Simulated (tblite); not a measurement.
C2H3AlClF2N: geometry relaxation

System: C2H3AlClF2N, SMILES CC#[N+][Al-]([F])([F])[Cl].
Method: GFN2-xTB geometry optimisation, gas phase (tblite 0.8.0).

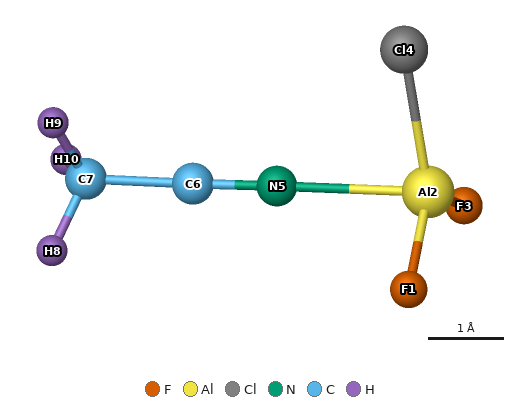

Fig. 1: The starting structure (ball-and-stick view, seen at a tilt; atoms are numbered from 1 in the order of the input). Sticks mark near contacts.

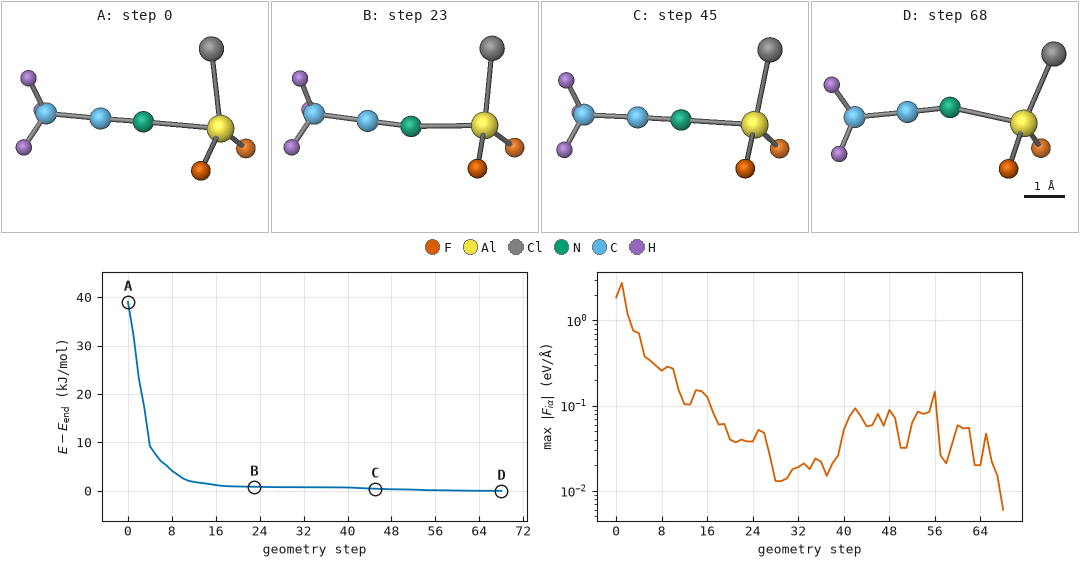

Fig. 2: Frames of the relaxation (ball-and-stick view, seen at a tilt) above the curves, on which the letters mark them (steps are counted from 0).

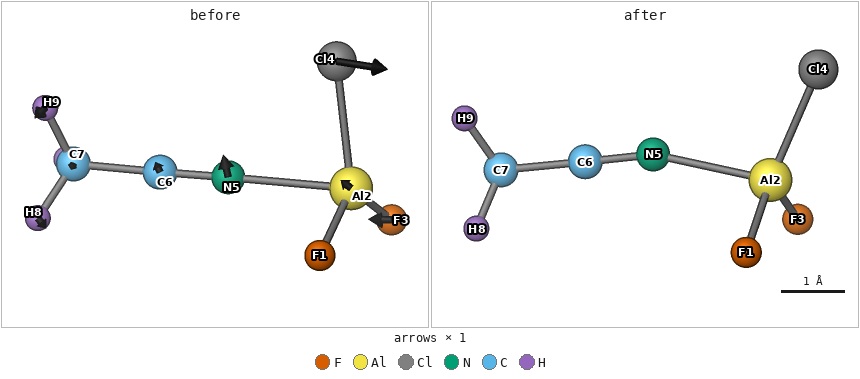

Fig. 3: Before (left) and after (right) the relaxation, at one scale (ball-and-stick view, seen at a tilt). The black arrows give the displacements, at true length. Over 68 geometry steps the energy falls by 39.1 kJ/mol. The largest force component goes from 1.9 to 0.006 eV/Å. Cl4 moves most after the best rigid fit: 0.88 Å. By element the largest moves are Cl 0.88 Å, F 0.39 Å, N 0.38 Å, H 0.27 Å, Al 0.22 Å, C 0.18 Å. Among the contacts that change: Al2–Cl4 2.083 → 2.030 Å, Al2–N5 2.047 → 1.996 Å, Al2–F3 1.619 → 1.658 Å, C6–C7 1.449 → 1.419 Å. Among the angles that change: Cl4–Al2–N5 81.4° → 104.8°, Al2–N5–C6 178.9° → 162.2°, F1–Al2–N5 86.4° → 95.5°. (Atoms are counted from 1 in the order of the input.)

The input and output of the run follow.

### Input file
```
{"job": {"kind": "relax", "xc": "GFN2-xTB", "basis": "xTB"}, "charge": 0, "multiplicity": 1}
F     -0.883700    -1.448700    -0.194100
Al    -0.098800     0.006400    -0.282500
F     -0.848900     1.327800    -0.842300
Cl     1.877800     0.136900     0.360300
N     -0.439700     0.165800     1.730000
C     -0.647500     0.266600     2.845100
C     -0.887000     0.398200     4.268500
H     -1.717900    -0.241300     4.578800
H      0.012000     0.084000     4.847800
H     -1.142100     1.430900     4.537600
```

The first line tells a small driver script what to run in tblite; the rest is the geometry in Å.

Launch command:
```bash
OMP_NUM_THREADS=1 python <driver script> task.json out
```

### The program's output
```
step      E/eV     max force
  0    -653.98016    2.122
  1    -654.05051    2.964
  2    -654.14512    1.312
  3    -654.20754    0.903
  4    -654.28933    0.710
  5    -654.30629    0.400
  6    -654.32142    0.450
  7    -654.33035    0.403
  8    -654.34173    0.278
  9    -654.34997    0.291
 10    -654.35817    0.275
 11    -654.36331    0.170
 12    -654.36590    0.119
 13    -654.36759    0.123
 14    -654.36905    0.165
 15    -654.37065    0.158
 16    -654.37254    0.137
 17    -654.37414    0.103
 18    -654.37500    0.063
 19    -654.37539    0.062
 20    -654.37564    0.049
 21    -654.37587    0.039
 22    -654.37605    0.040
 23    -654.37619    0.042
 24    -654.37637    0.045
 25    -654.37663    0.055
 26    -654.37689    0.050
 27    -654.37705    0.027
 28    -654.37709    0.018
 29    -654.37711    0.016
 30    -654.37715    0.017
 31    -654.37719    0.021
 32    -654.37725    0.027
 33    -654.37729    0.030
 34    -654.37734    0.026
 35    -654.37740    0.027
 36    -654.37746    0.026
 37    -654.37751    0.020
 38    -654.37757    0.024
 39    -654.37766    0.036
 40    -654.37786    0.059
 41    -654.37825    0.083
 42    -654.37887    0.099
 43    -654.37946    0.079
 44    -654.38001    0.064
 45    -654.38040    0.060
 46    -654.38081    0.080
 47    -654.38124    0.058
 48    -654.38153    0.090
 49    -654.38168    0.074
 50    -654.38192    0.034
 51    -654.38210    0.034
 52    -654.38238    0.065
 53    -654.38278    0.088
 54    -654.38330    0.085
 55    -654.38370    0.092
 56    -654.38349    0.154
 57    -654.38389    0.035
 58    -654.38394    0.027
 59    -654.38417    0.035
 60    -654.38433    0.059
 61    -654.38448    0.056
 62    -654.38461    0.057
 63    -654.38474    0.026
 64    -654.38484    0.021
 65    -654.38489    0.049
 66    -654.38493    0.022
 67    -654.38494    0.015
 68    -654.38494    0.006
```

### Trajectory as extended XYZ (Å, eV, eV/Å), 10 of the 69 frames kept, from step=0 to step=68
```
10
Properties=species:S:1:pos:R:3:forces:R:3 step=0 energy=-653.98016
F    -0.8837   -1.4487   -0.1941    0.0300  -0.0900  -0.6100
Al   -0.0988    0.0064   -0.2825    0.8660  -0.5400   1.8610
F    -0.8489    1.3278   -0.8423   -0.3520   0.5090  -0.5600
Cl    1.8778    0.1369    0.3603   -0.0060  -0.1050  -0.8430
N    -0.4397    0.1658    1.7300   -0.4580   0.1700  -0.3460
C    -0.6475    0.2666    2.8451   -0.2970   0.2220   1.5710
C    -0.8870    0.3982    4.2685    0.4770  -0.2170  -0.0790
H    -1.7179   -0.2413    4.5788    0.0700   0.0050  -0.2140
H     0.0120    0.0840    4.8478   -0.4920   0.2450  -0.5190
H    -1.1421    1.4309    4.5376    0.1620  -0.2010  -0.2610
10
Properties=species:S:1:pos:R:3:forces:R:3 step=8 energy=-654.34173
F    -0.8457   -1.4296   -0.3166   -0.0340  -0.2250  -0.0490
Al   -0.0699    0.0057   -0.0891    0.0680   0.0850  -0.2410
F    -0.8217    1.2623   -0.8536   -0.0230   0.0640   0.0500
Cl    1.9424    0.1130    0.1856    0.1790  -0.0380  -0.0730
N    -0.5734    0.2276    1.7743   -0.0550   0.0520  -0.1400
C    -0.6863    0.2869    2.9087   -0.0910   0.0540   0.2570
C    -0.8863    0.3917    4.3076   -0.1690   0.0540  -0.0830
H    -1.7279   -0.2602    4.5721    0.1870   0.1640   0.1170
H     0.0197    0.0901    4.8339   -0.0880   0.0150   0.0380
H    -1.1268    1.4390    4.5264    0.0250  -0.2260   0.1230
10
Properties=species:S:1:pos:R:3:forces:R:3 step=15 energy=-654.37065
F    -0.8122   -1.4573   -0.3538    0.0740   0.0210   0.0230
Al   -0.0484   -0.0058   -0.1165    0.0520   0.0360  -0.0440
F    -0.8202    1.2712   -0.8350    0.0340  -0.0340   0.0670
Cl    1.9843    0.0873    0.1112   -0.1480  -0.0410  -0.0350
N    -0.6119    0.2575    1.7714    0.0420  -0.0030   0.0060
C    -0.7231    0.3083    2.9095   -0.0460   0.0060   0.1140
C    -0.8987    0.3959    4.3174   -0.0620   0.0310  -0.0050
H    -1.7232   -0.2505    4.6258    0.0370   0.0290  -0.0410
H     0.0094    0.0907    4.8382    0.0170  -0.0110  -0.0830
H    -1.1319    1.4294    4.5812   -0.0010  -0.0340  -0.0010
10
Properties=species:S:1:pos:R:3:forces:R:3 step=23 energy=-654.37619
F    -0.7795   -1.4700   -0.3535    0.0010   0.0150   0.0140
Al   -0.0473   -0.0035   -0.1190    0.0170   0.0060   0.0140
F    -0.8229    1.2836   -0.8102   -0.0060  -0.0170   0.0380
Cl    1.9811    0.0636    0.0809   -0.0140  -0.0060  -0.0080
N    -0.6037    0.2618    1.7784   -0.0040  -0.0020  -0.0270
C    -0.7442    0.3201    2.9129    0.0170   0.0150  -0.0140
C    -0.9095    0.4023    4.3205   -0.0080  -0.0040  -0.0250
H    -1.7263   -0.2497    4.6314    0.0060   0.0050   0.0020
H     0.0145    0.0871    4.8069   -0.0170   0.0090   0.0080
H    -1.1381    1.4313    4.6009    0.0070  -0.0200  -0.0010
10
Properties=species:S:1:pos:R:3:forces:R:3 step=30 energy=-654.37715
F    -0.7758   -1.4693   -0.3440   -0.0040  -0.0090  -0.0010
Al   -0.0421   -0.0034   -0.1141    0.0070  -0.0020   0.0030
F    -0.8328    1.2845   -0.7843   -0.0010   0.0070   0.0020
Cl    1.9869    0.0554    0.0717   -0.0080   0.0010  -0.0100
N    -0.6031    0.2641    1.7735    0.0110   0.0050  -0.0120
C    -0.7432    0.3251    2.9075    0.0070  -0.0010   0.0030
C    -0.9110    0.4031    4.3142   -0.0050   0.0000   0.0050
H    -1.7267   -0.2502    4.6230   -0.0120  -0.0090   0.0000
H     0.0116    0.0877    4.8016    0.0090  -0.0040   0.0140
H    -1.1397    1.4296    4.6001   -0.0050   0.0120  -0.0040
10
Properties=species:S:1:pos:R:3:forces:R:3 step=38 energy=-654.37757
F    -0.7765   -1.4745   -0.3397   -0.0040   0.0130   0.0030
Al   -0.0430   -0.0070   -0.1149    0.0070   0.0090   0.0080
F    -0.8362    1.2887   -0.7675   -0.0090  -0.0050  -0.0110
Cl    1.9871    0.0532    0.0500    0.0060  -0.0040  -0.0110
N    -0.5865    0.2711    1.7760    0.0160  -0.0120  -0.0050
C    -0.7317    0.3265    2.9097   -0.0110  -0.0200  -0.0040
C    -0.9138    0.4018    4.3148    0.0020   0.0110  -0.0020
H    -1.7331   -0.2518    4.6154    0.0060   0.0040  -0.0080
H     0.0042    0.0890    4.8129   -0.0040  -0.0020   0.0090
H    -1.1464    1.4296    4.5927   -0.0080   0.0080   0.0210
10
Properties=species:S:1:pos:R:3:forces:R:3 step=45 energy=-654.38040
F    -0.7918   -1.4623   -0.2961   -0.0180   0.0110   0.0110
Al   -0.0291   -0.0022   -0.1173   -0.0180  -0.0170  -0.0190
F    -0.8860    1.2941   -0.6877    0.0140  -0.0090   0.0040
Cl    2.0044    0.0242   -0.1320    0.0300   0.0200  -0.0090
N    -0.4343    0.2612    1.8089    0.0100  -0.0050   0.0590
C    -0.6525    0.3241    2.9307   -0.0180   0.0260  -0.0110
C    -0.9376    0.4071    4.3191   -0.0170  -0.0100   0.0020
H    -1.7760   -0.2509    4.5491    0.0130  -0.0350   0.0170
H    -0.0617    0.1013    4.8941   -0.0420   0.0190  -0.0290
H    -1.2113    1.4300    4.5805    0.0470   0.0000  -0.0250
10
Properties=species:S:1:pos:R:3:forces:R:3 step=53 energy=-654.38278
F    -0.8220   -1.4477   -0.2321   -0.0070   0.0020   0.0160
Al   -0.0168   -0.0039   -0.1108    0.0350   0.0120  -0.0050
F    -0.9236    1.2973   -0.5924    0.0310  -0.0180   0.0090
Cl    2.0092    0.0124   -0.3004   -0.0400   0.0140  -0.0150
N    -0.2695    0.2521    1.8480   -0.0240  -0.0030   0.0850
C    -0.5781    0.3207    2.9483    0.0020   0.0070  -0.0680
C    -0.9657    0.4082    4.3111   -0.0100  -0.0080  -0.0130
H    -1.8115   -0.2582    4.4815   -0.0040  -0.0150   0.0140
H    -0.1350    0.1145    4.9530    0.0010   0.0020  -0.0120
H    -1.2628    1.4312    4.5430    0.0160   0.0070  -0.0120
10
Properties=species:S:1:pos:R:3:forces:R:3 step=60 energy=-654.38433
F    -0.8379   -1.4373   -0.1667    0.0020  -0.0010   0.0150
Al   -0.0039   -0.0056   -0.0953    0.0090   0.0070  -0.0080
F    -0.9349    1.3023   -0.5088    0.0120   0.0010   0.0020
Cl    1.9994    0.0091   -0.4286   -0.0080   0.0040  -0.0090
N    -0.1564    0.2419    1.8779   -0.0130  -0.0090  -0.0420
C    -0.5384    0.3162    2.9535    0.0040   0.0040   0.0590
C    -0.9878    0.4077    4.2968   -0.0130   0.0060  -0.0040
H    -1.8372   -0.2619    4.4363    0.0130  -0.0030   0.0040
H    -0.1813    0.1232    4.9731   -0.0100  -0.0070  -0.0020
H    -1.2975    1.4311    4.5109    0.0060  -0.0010  -0.0150
10
Properties=species:S:1:pos:R:3:forces:R:3 step=68 energy=-654.38494
F    -0.8419   -1.4326   -0.1211    0.0020   0.0020   0.0000
Al    0.0021   -0.0046   -0.0868    0.0010   0.0020  -0.0010
F    -0.9346    1.3109   -0.4638    0.0000  -0.0020   0.0010
Cl    1.9882    0.0091   -0.5046   -0.0040  -0.0010   0.0010
N    -0.1060    0.2322    1.8922    0.0020  -0.0010   0.0020
C    -0.5102    0.3095    2.9599   -0.0040   0.0030   0.0000
C    -0.9978    0.4072    4.2890    0.0020  -0.0010   0.0000
H    -1.8483   -0.2649    4.4074    0.0020   0.0020   0.0020
H    -0.2121    0.1283    4.9914   -0.0010  -0.0030   0.0020
H    -1.3153    1.4315    4.4856   -0.0010  -0.0020  -0.0060
```

### Key numbers

- outcome: converged
- total energy: −654.3849 eV
- hardware: 1 CPU thread, shared host
- wall time: 0.77 s
- peak memory: 0.34 GiB

Hardware used: one thread of Arm Neoverse V1. The machine was shared with other jobs.
